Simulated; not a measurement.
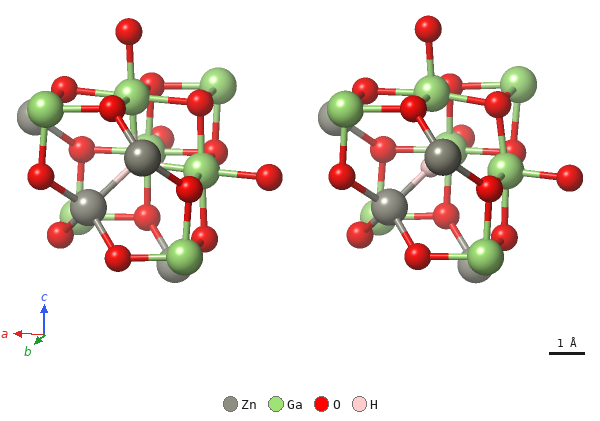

Two geometries of a defect cell of composition Zn₈Ga₁₆O₃₁H, drawn at one scale. One is the start of a relaxation, the other its converged end. Style: ball-and-stick. Shown: the atoms within 4.2 Å of the atom that moves most (axes of the cell of the calculation (origin shifted)), from a free direction.

Method: DFT, PBEsol, PAW, plane waves. (plane-wave cutoff 420 eV; k-point mesh 1 × 1 × 1; mesh shifted by (0.25, 0.25, 0.25); collinear spin; atoms relaxed in a fixed cell; force threshold 0.03 eV/Å; at most 80 steps)

Which one is relaxed?

The right one is the relaxed one. The atoms of the start lie slightly off their symmetric places, so part of the fall in energy undoes that. Over 5 geometry steps the energy falls by 0.797 eV per cell of the calculation. The largest force component goes from 1.5 to 0.019 eV/Å. The largest move is that of the H atom, 0.19 Å along [1 1 −1]. Largest moves by element: H 0.19 Å, Ga 0.12 Å, O 0.09 Å, Zn 0.05 Å. The cell stays as it was. Some distances before and after: Ga–H 2.000 → 2.229 Å, H–Zn 1.962 → 1.739 Å, Ga–H 2.031 → 2.233 Å, Ga–H 1.987 → 2.189 Å. Among the angles between lasting bonds that change: O–Ga–O 179.2° → 171.9°, O–Ga–O 94.0° → 100.5°, O–Ga–O 178.1° → 171.7°. The run took 7.2 s on 1 × NVIDIA GB300 Max-Q with 8 threads of Arm Neoverse-V2, peak memory 2 GiB.

Limits of the set-up: the periodic images lie only 8.3 Å apart, so the values are limited by the cell's size.
